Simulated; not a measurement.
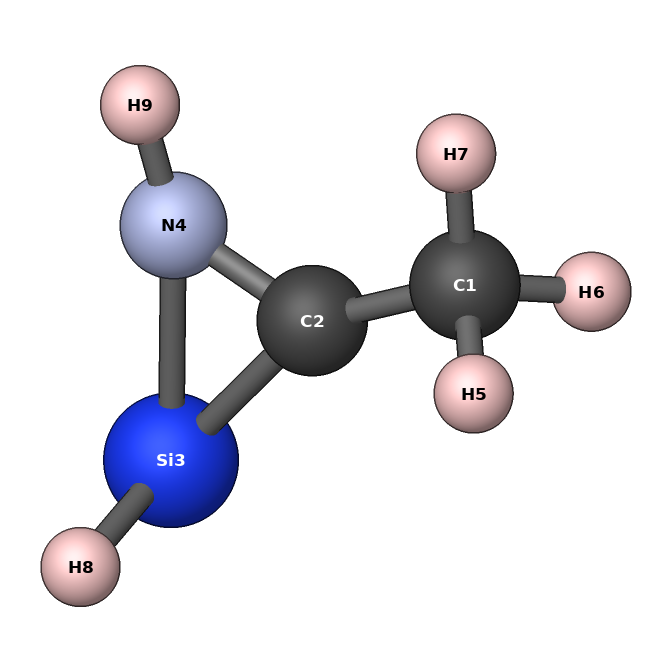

The questions are on Mulliken charges. The computed structure is the end point of a PBE-D4/def2-SVP optimisation. No frequency run is at hand to confirm it as a minimum. Properties computed with RKS PBE-D4/def2-SVP.

List the Mulliken charges.

```
atom  value (e)
  C1       0.02
  C2      −0.12
 Si3       0.13
  N4      −0.19
  H5       0.07
  H6       0.07
  H7       0.03
  H8      −0.13
  H9       0.12
```

Mulliken values depend strongly on the basis set and can even reverse the polarity of a bond.

Time and hardware: the run behind this (9 atoms in its input) took 16 s (wall time) on 2 threads of Arm Neoverse V1. The host was shared, so the time is rough. The program was a development build.
